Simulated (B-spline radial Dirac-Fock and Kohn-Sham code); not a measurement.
The actinium atom, N5 (4d5/2) edge at 639.0 eV. Method: first Born approximation, a Dirac–Hartree–Slater potential with a Latter tail, continuum alone (no white lines) (computed with a radial B-spline solver).

Before looking at the plot, say what to expect. Its caption: The generalised oscillator strength of one subshell against momentum transfer, at the energies in the key.

At 300 eV above the edge the optical limit (small q) is 3.19 keV⁻¹; the strength rises to 4.57 keV⁻¹ at q ≈ 3.3 bohr⁻¹ and has dropped to half near q ≈ 7.5 bohr⁻¹. At 6 eV above the edge the optical limit is 2.58 keV⁻¹.

The result:

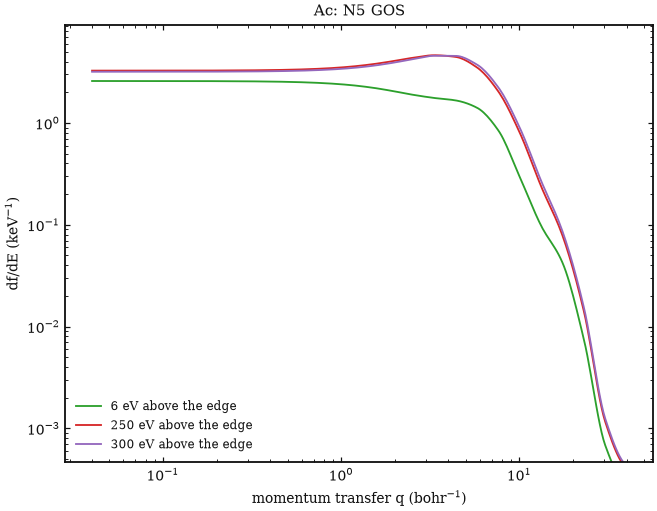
